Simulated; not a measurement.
# Where O sits on Pb(100)

O atoms on one face of a Pb(100) slab of four planes, one for every four atoms of the outermost plane. The atoms were relaxed with PBEsol. Deeper planes are drawn paler.

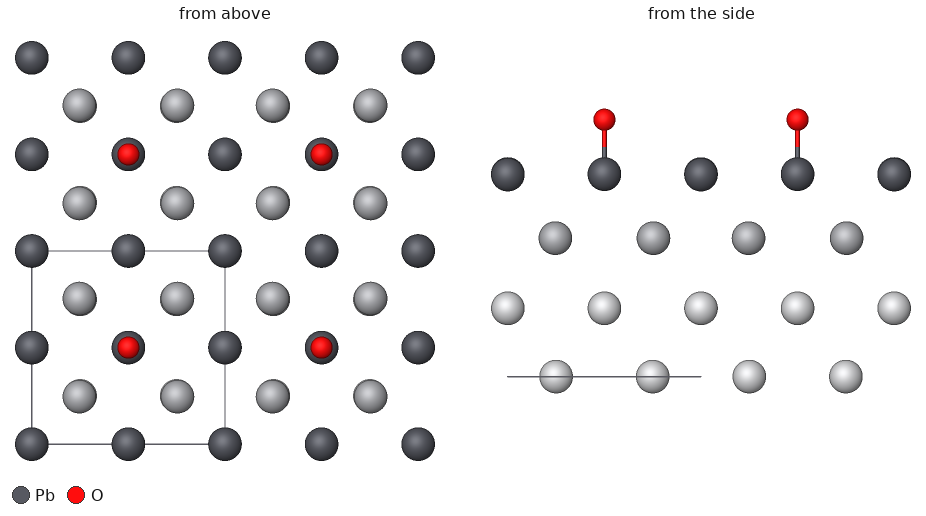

Each O sits on top of one atom, 1.98 Å above the outermost plane of Pb, with O–Pb distances of 1.97 Å. Whether another site would be lower in energy isn't told by this run.

Cost of the run (relaxation of atoms and DOS, PBEsol, Pb16O, 17 atoms, k-mesh 5×5×1, cutoff 420 eV): 2.2 min of wall time on 4 threads of Arm Neoverse V2, shared host.
